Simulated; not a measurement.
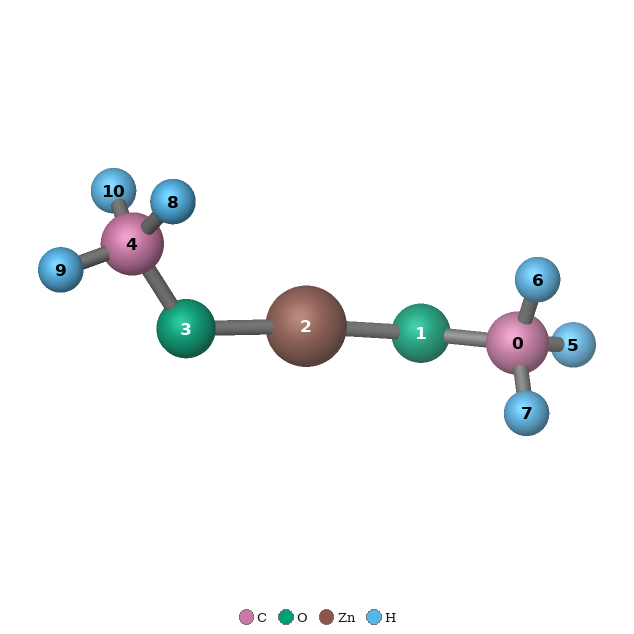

The structure as it stands in the input. Atoms are numbered from 0, in the order of the input.

Input:

```yaml
crystal:
  periodic: [false, false, false]
  atoms:
    - {symbol: C, position_ang: [-0.715351, -0.890906, 2.491965]}
    - {symbol: O, position_ang: [0.039419, 0.119770, 1.882177]}
    - {symbol: Zn, position_ang: [0.526907, 0.159129, 0.187999]}
    - {symbol: O, position_ang: [1.187398, 0.251048, -1.444347]}
    - {symbol: C, position_ang: [0.559419, 0.843802, -2.547609]}
    - {symbol: H, position_ang: [-0.858618, -0.627703, 3.545692]}
    - {symbol: H, position_ang: [-1.712029, -1.007818, 2.045121]}
    - {symbol: H, position_ang: [-0.218488, -1.870029, 2.462974]}
    - {symbol: H, position_ang: [-0.399849, 0.370590, -2.797839]}
    - {symbol: H, position_ang: [1.214708, 0.734390, -3.418688]}
    - {symbol: H, position_ang: [0.376486, 1.917718, -2.407434]}
basis:
  gaussian: {orbitals: def2-SVP}
hamiltonian: {xc: {name: r2SCAN}}
md: {timestep: 1 fs, n_steps: 30, ensemble: nvt_nose_hoover, temperature: 700, initial_velocities: maxwell_boltzmann, seed: 389}
```

It was started with:

```sh
dft run in.yaml --threads 4 --pin off --events-out ev --progress --plain --max-ram 10444MiB
```

What the program printed (its end):

```
mean field -54669.61351352 eV, -2009.0712402269 hartree, gradient 2.0e-5 eV, S^2 0.000000; 1 other end points of the search recorded, 0 dependent functions left out
the calculation of the forces begins
reference -54669.61353114 eV, -2009.0712408745 hartree; 32, 32 occupied and 85, 85 virtual orbitals, 1308 factors
md step    30: t =    30.00 fs  T =   367.3 K  F+E_penalty+E_count = -54669.61351352 eV  E_kin = 0.427307 eV  conserved = -54669.20308531 eV  (29 SCF iters)
Total energy: -54669.61353114 eV, -2009.0712408745 hartree
Atom 0 at    -0.640251    -0.916093     2.520776 Å, force    -0.656926     1.878238     2.790890 eV/Å
Atom 1 at    -0.099375     0.185500     1.862471 Å, force     0.537168    -0.290863    -0.767050 eV/Å
Atom 2 at     0.560127     0.132089     0.215011 Å, force    -0.391647     0.355695    -0.645758 eV/Å
Atom 3 at     1.013785     0.213542    -1.496473 Å, force     0.169503    -0.155419     0.402258 eV/Å
Atom 4 at     0.649374     0.943279    -2.634744 Å, force     0.863228    -0.827671     0.059815 eV/Å
Atom 5 at    -0.991994    -0.404299     3.568330 Å, force     0.254217    -1.699696    -1.990421 eV/Å
Atom 6 at    -1.492916    -1.403449     2.015543 Å, force    -0.235189     0.100814    -0.000087 eV/Å
Atom 7 at     0.067413    -1.711699     2.806952 Å, force     0.322995    -0.086863    -0.072957 eV/Å
Atom 8 at    -0.400210     0.804313    -2.915325 Å, force    -0.342938    -0.619061    -0.489838 eV/Å
Atom 9 at     1.381103     0.630785    -3.462431 Å, force    -1.114682     0.539288     0.600418 eV/Å
Atom 10 at     0.675943     2.022160    -2.500199 Å, force     0.594269     0.805538     0.112731 eV/Å
Dipole moment:    -0.034983    -0.098181    -0.040922 e Å
```

The run converged.

Cost: the run behind this (11 atoms in its input) took 73 s of wall time on 4 threads of Arm Neoverse V2. The host was shared, and the program was a development build.
